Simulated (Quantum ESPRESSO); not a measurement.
## BaFe2S3: which magnetic order is lowest

Aim: find out which collinear order of BaFe2S3 costs least.

Method: PBEsol with U = 4.5 eV on Fe d (ortho-atomic projectors); plane waves with GBRV 1.5 PBEsol potentials, no spin-orbit coupling, in Quantum ESPRESSO 7.5.

## (1) Set-up

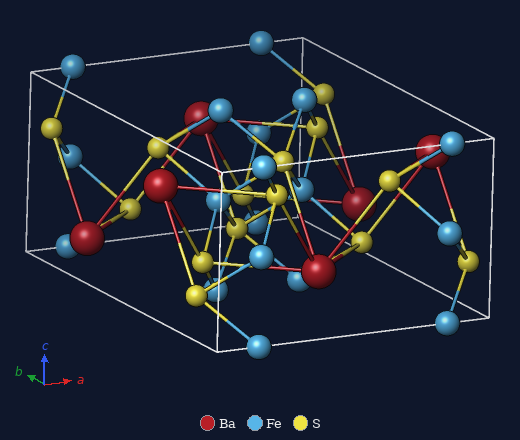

Start, viewed slightly off an axis; barium red, iron blue, sulfur yellow. This picture shows the conventional cell, with its axes. Some periodic images of atoms are drawn too.

The cell comes from the Crystallography Open Database.

## (2) Run 1 (ferro ++++)

The signs are those of the starting moments on the seeded atoms, the atoms that are given a moment.

Input file pw.in:

```
&CONTROL
  calculation = 'scf'
  prefix = 'pwscf'
  outdir = './tmp'
  pseudo_dir = './pseudo'
  disk_io = 'nowf'
/
&SYSTEM
  ibrav = 0
  nat = 12
  ntyp = 3
  ecutwfc = 40
  ecutrho = 280
  nbnd = 84
  occupations = 'smearing'
  smearing = 'fd'
  degauss = 0.00367493
  nspin = 2
  starting_magnetization(1) = 0
  starting_magnetization(2) = 0.25
  starting_magnetization(3) = 0
/
&ELECTRONS
  conv_thr = 2.4d-08
  electron_maxstep = 150
  mixing_beta = 0.3
/
ATOMIC_SPECIES
Ba    137.3270 ba_pbesol_v1.uspp.F.UPF
Fe     55.8450 fe_pbesol_v1.5.uspp.F.UPF
S      32.0600 s_pbesol_v1.4.uspp.F.UPF
CELL_PARAMETERS angstrom
   4.3917500000   -5.6095000000    0.0000000000
   4.3917500000    5.6095000000    0.0000000000
   0.0000000000    0.0000000000    5.2860000000
ATOMIC_POSITIONS crystal
Ba      0.3141000000    0.6859000000    0.2500000000
Ba      0.6859000000    0.3141000000    0.7500000000
Fe      0.8464000000    0.8464000000    0.0000000000
Fe      0.1536000000    0.1536000000    0.5000000000
Fe      0.1536000000    0.1536000000    0.0000000000
Fe      0.8464000000    0.8464000000    0.5000000000
S       0.8306000000    0.5842000000    0.2500000000
S       0.1694000000    0.4158000000    0.7500000000
S       0.5842000000    0.8306000000    0.7500000000
S       0.4158000000    0.1694000000    0.2500000000
S       0.8853000000    0.1147000000    0.2500000000
S       0.1147000000    0.8853000000    0.7500000000
K_POINTS automatic
4 4 4 0 0 0
HUBBARD {ortho-atomic}
U Fe-3d 4.5000
```

Launch:

```
$ OMP_NUM_THREADS=1 mpirun -n 4 pw.x -nk 4 -in pw.in > pw.out
```

What it wrote:

```text
Program PWSCF v.7.5 starts

     Message from routine setup:
     using ibrav=0 with symmetry is DISCOURAGED, use correct ibrav instead

     K-points division:     npool     =       4
     Subspace diagonalization in iterative solution of the eigenvalue problem:

     G-vector sticks info
     --------------------
     sticks:   dense  smooth     PW     G-vecs:    dense   smooth      PW
     Sum        3917    2243    649               139145    60019    9409

     Using Slab Decomposition

     bravais-lattice index     =            0
     lattice parameter (alat)  =      13.4628  a.u.
     unit-cell volume          =    1757.5817 (a.u.)^3
     number of atoms/cell      =           12
     number of atomic types    =            3
     number of electrons       =       120.00
     number of Kohn-Sham states=           84
     kinetic-energy cutoff     =      40.0000  Ry
     charge density cutoff     =     280.0000  Ry
     scf convergence threshold =      2.4E-08
     mixing beta               =       0.3000
     number of iterations used =            8  plain     mixing
     Exchange-correlation= SLA  PW   PSX  PSC
                           (   1   4  10   8   0   0   0)
     Hubbard projectors: ortho-atomic
     Hubbard parameters of DFT+U (Dudarev formulation) in eV:
     U(Fe-3d) =  4.5000

     Internal variables: lda_plus_u =T, lda_plus_u_kind = 0

     Internal variables: orbital_resolved =F, hub_pot_fix =F, apply_U = F

     celldm(1)=  13.462751  celldm(2)=   0.000000  celldm(3)=   0.000000
     celldm(4)=   0.000000  celldm(5)=   0.000000  celldm(6)=   0.000000

     crystal axes: (cart. coord. in units of alat)
               a(1) = (   0.616457  -0.787389   0.000000 )
               a(2) = (   0.616457   0.787389   0.000000 )
               a(3) = (   0.000000   0.000000   0.741980 )

     reciprocal axes: (cart. coord. in units 2 pi/alat)
               b(1) = (  0.811087 -0.635010  0.000000 )
               b(2) = (  0.811087  0.635010 -0.000000 )
               b(3) = ( -0.000000  0.000000  1.347745 )

     PseudoPot. # 1 for Ba read from file:
     ba_pbesol_v1.uspp.F.UPF
     Pseudo is Ultrasoft + core correction, Zval = 10.0
     Generated by new atomic code, or converted to UPF format
     Using radial grid of  907 points,  7 beta functions with:
                l(1) =   0
                l(2) =   0
                l(3) =   1
                l(4) =   1
                l(5) =   2
                l(6) =   2
                l(7) =   3
     Q(r) pseudized with  6 coefficients,  rinner =    1.700   1.700   1.700
                                                       1.700   1.700   1.700
                                                       1.700

     PseudoPot. # 2 for Fe read from file:
     fe_pbesol_v1.5.uspp.F.UPF
     Pseudo is Ultrasoft + core correction, Zval = 16.0
     Generated by new atomic code, or converted to UPF format
     Using radial grid of  861 points,  6 beta functions with:
                l(1) =   0
                l(2) =   0
                l(3) =   1
                l(4) =   1
                l(5) =   2
                l(6) =   2
     Q(r) pseudized with  8 coefficients,  rinner =    1.000   1.000   1.000
                                                       1.000   1.000

     PseudoPot. # 3 for S  read from file:
     s_pbesol_v1.4.uspp.F.UPF
     Pseudo is Ultrasoft + core correction, Zval =  6.0
     Generated by new atomic code, or converted to UPF format
     Using radial grid of  907 points,  6 beta functions with:
                l(1) =   0
                l(2) =   0
                l(3) =   1
                l(4) =   1
                l(5) =   2
                l(6) =   2
     Q(r) pseudized with  8 coefficients,  rinner =    1.300   1.300   1.300
                                                       1.300   1.300

     atomic species   valence    mass     pseudopotential
     Ba               10.00   137.32700     Ba( 1.00)
     Fe               16.00    55.84500     Fe( 1.00)
     S                 6.00    32.06000     S ( 1.00)

     Starting magnetic structure
     atomic species   magnetization
     Ba              0.000
     Fe              0.250
     S               0.000

      8 Sym. Ops., with inversion, found ( 4 have fractional translation)

   Cartesian axes

     site n.     atom                  positions (alat units)
         1        Ba     tau(   1) = (   0.6164568   0.2927511   0.1854950  )
         2        Ba     tau(   2) = (   0.6164568  -0.2927511   0.5564850  )
         3        Fe     tau(   3) = (   1.0435381   0.0000000   0.0000000  )
         4        Fe     tau(   4) = (   0.1893755  -0.0000000   0.3709900  )
         5        Fe     tau(   5) = (   0.1893755  -0.0000000   0.0000000  )
         6        Fe     tau(   6) = (   1.0435381   0.0000000   0.3709900  )
         7        S      tau(   7) = (   0.8721631  -0.1940126   0.1854950  )
         8        S      tau(   8) = (   0.3607505   0.1940126   0.5564850  )
         9        S      tau(   9) = (   0.8721631   0.1940126   0.5564850  )
        10        S      tau(  10) = (   0.3607505  -0.1940126   0.1854950  )
        11        S      tau(  11) = (   0.6164568  -0.6067618   0.1854950  )
        12        S      tau(  12) = (   0.6164568   0.6067618   0.5564850  )

     number of k points=    21  Fermi-Dirac smearing, width (Ry)=  0.0037
                       cart. coord. in units 2pi/alat
        k(    1) = (   0.0000000   0.0000000   0.0000000), wk =   0.0156250
        k(    2) = (   0.0000000   0.0000000   0.3369363), wk =   0.0312500
        k(    3) = (   0.0000000   0.0000000  -0.6738726), wk =   0.0156250
        k(    4) = (   0.2027717   0.1587526   0.0000000), wk =   0.0625000
        k(    5) = (   0.2027717   0.1587526   0.3369363), wk =   0.1250000
        [... 16 further k-points ...]

     Dense  grid:   139145 G-vectors     FFT dimensions: (  72,  72,  54)

     Smooth grid:    60019 G-vectors     FFT dimensions: (  60,  60,  48)

     Check: negative core charge=   -0.000018
     Generating pointlists ...
     new r_m :   0.1903 (alat units)  2.5616 (a.u.) for type    1
     new r_m :   0.1314 (alat units)  1.7685 (a.u.) for type    2
     new r_m :   0.1314 (alat units)  1.7685 (a.u.) for type    3

     Initial potential from superposition of free atoms

     starting charge     115.9721, renormalised to     120.0000

     negative rho (up, down):  1.007E-01 1.007E-01

     STARTING HUBBARD OCCUPATIONS:

     =================== HUBBARD OCCUPATIONS ===================
     ------------------------ ATOM    3 ------------------------
     Tr[ns(  3)] (up, down, total) =   5.00000  0.00000  5.00000
     Atomic magnetic moment for atom   3 =   5.00000
     [... lines left out ...]
     ------------------------ ATOM    4 ------------------------
     Tr[ns(  4)] (up, down, total) =   5.00000  0.00000  5.00000
     Atomic magnetic moment for atom   4 =   5.00000
     [... lines left out ...]
     ------------------------ ATOM    5 ------------------------
     Tr[ns(  5)] (up, down, total) =   5.00000  0.00000  5.00000
     Atomic magnetic moment for atom   5 =   5.00000
     [... lines left out ...]
     ------------------------ ATOM    6 ------------------------
     Tr[ns(  6)] (up, down, total) =   5.00000  0.00000  5.00000
     Atomic magnetic moment for atom   6 =   5.00000
     [... lines left out ...]
     Number of occupied Hubbard levels =   20.0000

     Atomic wfc used for Hubbard projectors are orthogonalized

     Starting wfcs are  102 randomized atomic wfcs

     Self-consistent Calculation

     iteration #  1     ecut=    40.00 Ry     beta= 0.30
     Davidson diagonalization with overlap
     ethr =  1.00E-02,  avg # of iterations =  3.9

     =================== HUBBARD OCCUPATIONS ===================
     ------------------------ ATOM    3 ------------------------
     Tr[ns(  3)] (up, down, total) =   4.86814  1.16176  6.02990
     Atomic magnetic moment for atom   3 =   3.70638
     [... lines left out ...]
     ------------------------ ATOM    4 ------------------------
     Tr[ns(  4)] (up, down, total) =   4.86814  1.16176  6.02990
     Atomic magnetic moment for atom   4 =   3.70638
     [... lines left out ...]
     ------------------------ ATOM    5 ------------------------
     Tr[ns(  5)] (up, down, total) =   4.86814  1.16176  6.02990
     Atomic magnetic moment for atom   5 =   3.70638
     [... lines left out ...]
     ------------------------ ATOM    6 ------------------------
     Tr[ns(  6)] (up, down, total) =   4.86814  1.16176  6.02990
     Atomic magnetic moment for atom   6 =   3.70638
     [... lines left out ...]
     Number of occupied Hubbard levels =   24.1196

     negative rho (up, down):  9.686E-02 9.677E-02

     total energy              =   -1285.06123024 Ry
     estimated scf accuracy    <       1.27344671 Ry

     total magnetization       =    16.00 Bohr mag/cell
     absolute magnetization    =    16.29 Bohr mag/cell

     iteration #  2     ecut=    40.00 Ry     beta= 0.30
     Davidson diagonalization with overlap
     ethr =  1.06E-03,  avg # of iterations =  2.6

     negative rho (up, down):  9.394E-02 9.398E-02

     total energy              =   -1285.19270006 Ry
     estimated scf accuracy    <       0.26267615 Ry

     total magnetization       =    15.99 Bohr mag/cell
     absolute magnetization    =    16.11 Bohr mag/cell

     iteration #  3     ecut=    40.00 Ry     beta= 0.30
     Davidson diagonalization with overlap
     ethr =  2.19E-04,  avg # of iterations =  8.7

     negative rho (up, down):  9.283E-02 9.293E-02

     total energy              =   -1285.23824791 Ry
     estimated scf accuracy    <       0.11341646 Ry

     total magnetization       =    16.00 Bohr mag/cell
     absolute magnetization    =    16.18 Bohr mag/cell

     [... further iterations left out ...]

     iteration # 19     ecut=    40.00 Ry     beta= 0.30
     Davidson diagonalization with overlap
     ethr =  6.48E-10,  avg # of iterations =  3.4

     negative rho (up, down):  8.970E-02 9.057E-02

     total energy              =   -1285.29511087 Ry
     estimated scf accuracy    <       0.00000028 Ry

     total magnetization       =    15.97 Bohr mag/cell
     absolute magnetization    =    16.08 Bohr mag/cell

     iteration # 20     ecut=    40.00 Ry     beta= 0.30
     Davidson diagonalization with overlap
     ethr =  2.33E-10,  avg # of iterations =  3.3

     negative rho (up, down):  8.970E-02 9.056E-02

     total energy              =   -1285.29511202 Ry
     estimated scf accuracy    <       0.00000010 Ry

     total magnetization       =    15.97 Bohr mag/cell
     absolute magnetization    =    16.08 Bohr mag/cell

     iteration # 21     ecut=    40.00 Ry     beta= 0.30
     Davidson diagonalization with overlap
     ethr =  8.52E-11,  avg # of iterations =  3.2

     negative rho (up, down):  8.970E-02 9.056E-02

     total energy              =   -1285.29511249 Ry
     estimated scf accuracy    <       0.00000004 Ry

     total magnetization       =    15.97 Bohr mag/cell
     absolute magnetization    =    16.08 Bohr mag/cell

     iteration # 22     ecut=    40.00 Ry     beta= 0.30
     Davidson diagonalization with overlap
     ethr =  3.41E-11,  avg # of iterations =  2.6

     negative rho (up, down):  8.970E-02 9.056E-02

     Magnetic moment per site  (integrated on atomic sphere of radius R)
     atom   1 (R=0.190)  charge=  7.6250  magn=  0.0258
     atom   2 (R=0.190)  charge=  7.6250  magn=  0.0258
     atom   3 (R=0.131)  charge= 13.8647  magn=  3.3449
     atom   4 (R=0.131)  charge= 13.8647  magn=  3.3449
     atom   5 (R=0.131)  charge= 13.8647  magn=  3.3449
     atom   6 (R=0.131)  charge= 13.8647  magn=  3.3449
     atom   7 (R=0.131)  charge=  3.7443  magn=  0.1321
     atom   8 (R=0.131)  charge=  3.7443  magn=  0.1321
     atom   9 (R=0.131)  charge=  3.7443  magn=  0.1321
     atom  10 (R=0.131)  charge=  3.7443  magn=  0.1321
     atom  11 (R=0.131)  charge=  3.8235  magn=  0.1543
     atom  12 (R=0.131)  charge=  3.8235  magn=  0.1543

     End of self-consistent calculation

     =================== HUBBARD OCCUPATIONS ===================
     ------------------------ ATOM    3 ------------------------
     Tr[ns(  3)] (up, down, total) =   4.87035  1.34669  6.21703
     Atomic magnetic moment for atom   3 =   3.52366
     [... lines left out ...]
     ------------------------ ATOM    4 ------------------------
     Tr[ns(  4)] (up, down, total) =   4.87035  1.34669  6.21703
     Atomic magnetic moment for atom   4 =   3.52366
     [... lines left out ...]
     ------------------------ ATOM    5 ------------------------
     Tr[ns(  5)] (up, down, total) =   4.87035  1.34669  6.21703
     Atomic magnetic moment for atom   5 =   3.52366
     [... lines left out ...]
     ------------------------ ATOM    6 ------------------------
     Tr[ns(  6)] (up, down, total) =   4.87035  1.34669  6.21703
     Atomic magnetic moment for atom   6 =   3.52366
     [... lines left out ...]
     Number of occupied Hubbard levels =   24.8681

     [... lines left out ...]
     the Fermi energy is     8.9188 ev

!    total energy              =   -1285.29511258 Ry
     estimated scf accuracy    <       0.00000002 Ry
     smearing contrib. (-TS)   =      -0.00066398 Ry
     internal energy E=F+TS    =   -1285.29444860 Ry

     The total energy is F=E-TS. E is the sum of the following terms:
     one-electron contribution =   -1073.36895978 Ry
     hartree contribution      =     579.98681081 Ry
     xc contribution           =    -221.98465121 Ry
     ewald contribution        =    -570.42008273 Ry
     Hubbard energy            =       0.49243431 Ry

     total magnetization       =    15.97 Bohr mag/cell
     absolute magnetization    =    16.08 Bohr mag/cell

     convergence has been achieved in  22 iterations

=------------------------------------------------------------------------------=
   JOB DONE.
=------------------------------------------------------------------------------=
```

The job ended after 7 min (4 MPI ranks of Arm Neoverse V2, shared host; peak memory 1.9 GiB).

Spin moment in the atom's sphere by atom:

| atom | spin moment in the atom's sphere (μB) |
| --- | --- |
| Ba1 | 0.03 |
| Ba2 | 0.03 |
| Fe3 | 3.34 |
| Fe4 | 3.34 |
| Fe5 | 3.34 |
| Fe6 | 3.34 |
| S7 | 0.13 |
| S8 | 0.13 |
| S9 | 0.13 |
| S10 | 0.13 |
| S11 | 0.15 |
| S12 | 0.15 |

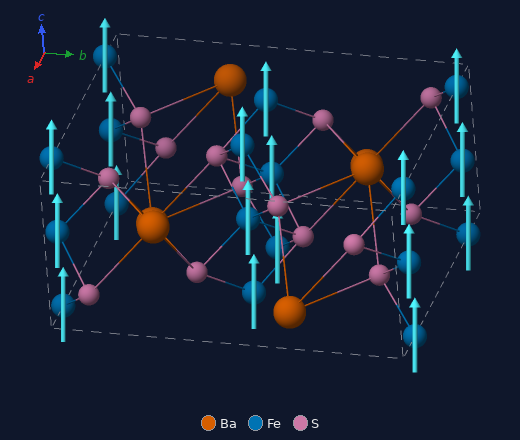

Spin moment in the atom's sphere as arrows, the longest 3.34 μB. Up and down stand for the sign. Arrows give size and sign along the axis of quantisation, drawn up and down the page. Some periodic images of atoms are drawn too.

This step gave:

| Quantity | Value |
| --- | --- |
| smearing term TS | 0.009034 eV |
| magnetization | 15.97 μB |
| absolute magnetization | 16.08 μB |
| final state | ferromagnetic |

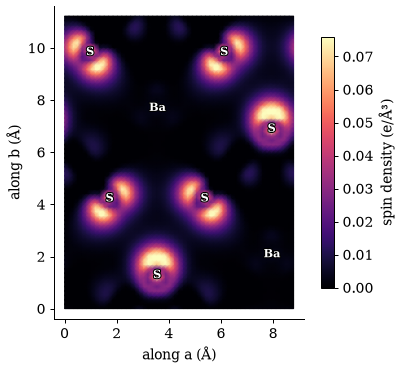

Spin density in the ab plane of the conventional cell at fractional z = 0.250, with atoms of Ba and S within 0.2 Å of it. The map starts off the cell's origin, so that atoms lie inside it.

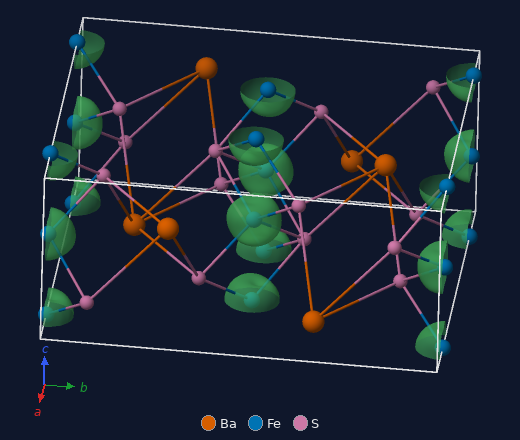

Surface of spin density = 0.41 e/Å³, which holds about 70 % of the integral of its size.

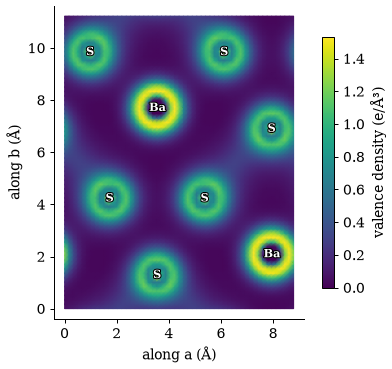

Valence density in the ab plane of the conventional cell at fractional z = 0.250, with atoms of Ba and S within 0.2 Å of it. It is the smooth field of the valence electrons, not physical close to the nuclei. The map starts off the cell's origin, so that atoms lie inside it.

## (3) Run 2, typed as antiferro ++−−

pw.in: that of step 2 with these lines changed.

```diff
@@ -10,6 +10,6 @@
   nat = 12
-  ntyp = 3
+  ntyp = 4
   ecutwfc = 40
   ecutrho = 280
-  nbnd = 84
+  nbnd = 76
   occupations = 'smearing'
@@ -20,3 +20,4 @@
   starting_magnetization(2) = 0.25
-  starting_magnetization(3) = 0
+  starting_magnetization(3) = -0.25
+  starting_magnetization(4) = 0
 /
@@ -29,3 +30,4 @@
 Ba    137.3270 ba_pbesol_v1.uspp.F.UPF
-Fe     55.8450 fe_pbesol_v1.5.uspp.F.UPF
+Fe1    55.8450 fe_pbesol_v1.5.uspp.F.UPF
+Fe2    55.8450 fe_pbesol_v1.5.uspp.F.UPF
 S      32.0600 s_pbesol_v1.4.uspp.F.UPF
@@ -38,6 +40,6 @@
 Ba      0.6859000000    0.3141000000    0.7500000000
-Fe      0.8464000000    0.8464000000    0.0000000000
-Fe      0.1536000000    0.1536000000    0.5000000000
-Fe      0.1536000000    0.1536000000    0.0000000000
-Fe      0.8464000000    0.8464000000    0.5000000000
+Fe1     0.8464000000    0.8464000000    0.0000000000
+Fe1     0.1536000000    0.1536000000    0.5000000000
+Fe2     0.1536000000    0.1536000000    0.0000000000
+Fe2     0.8464000000    0.8464000000    0.5000000000
 S       0.8306000000    0.5842000000    0.2500000000
@@ -51,2 +53,3 @@
 HUBBARD {ortho-atomic}
-U Fe-3d 4.5000
+U Fe1-3d 4.5000
+U Fe2-3d 4.5000
```

What it wrote:

```text
     [... lines left out ...]
Program PWSCF v.7.5 starts
     [... lines left out ...]
     number of atoms/cell      =           12
     [... lines left out ...]
     number of electrons       =       120.00
     number of Kohn-Sham states=           76
     kinetic-energy cutoff     =      40.0000  Ry
     charge density cutoff     =     280.0000  Ry
     scf convergence threshold =      2.4E-08
     [... lines left out ...]
      4 Sym. Ops. (no inversion) found ( 2 have fractional translation)
     [... lines left out ...]
     number of k points=    21  Fermi-Dirac smearing, width (Ry)=  0.0037
     [... lines left out ...]
     iteration #150     ecut=    40.00 Ry     beta= 0.30
     [... lines left out ...]
     estimated scf accuracy    <       0.00013715 Ry
     total magnetization       =     0.00 Bohr mag/cell
     absolute magnetization    =    13.81 Bohr mag/cell
     [... lines left out ...]
     convergence NOT achieved after 150 iterations: stopping
[key lines of the parts left out:]
total energy              =   -1285.25039475 Ry
```

The job ended after 47 min (4 MPI ranks; peak memory 1.9 GiB).

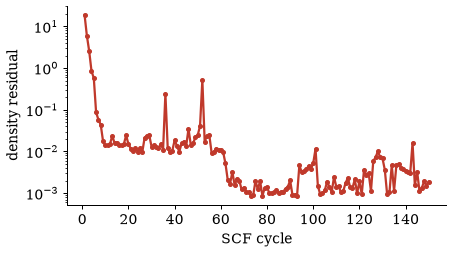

Residual by cycle in this run.

No converged result was reached; the numbers in the log don't describe the system.

After 150 cycles the residual stands at 0.0019, against 0.0012 at cycle 76 and a least value of 8.6e-4. The cap of 150 cycles in the input ended the loop.

(Continued in part 2 of 2.)

[Logs and program files are shortened in this print: banners, set-up blocks, solver, clock and traceback lines can be left out without a mark of their own.]

[Logs are printed without paths, hosts, clocks, repeated set-up lines and the standing remarks that a program may print on its own settings, such as how far it seeks lower states.]

[Hosts, paths, dates, database ids (printed as entryN), source tags and the programs' standing remarks are cut or masked in the printed files.]

[Where a cell is said to come from a database of computed structures, the database is the Materials Project.]
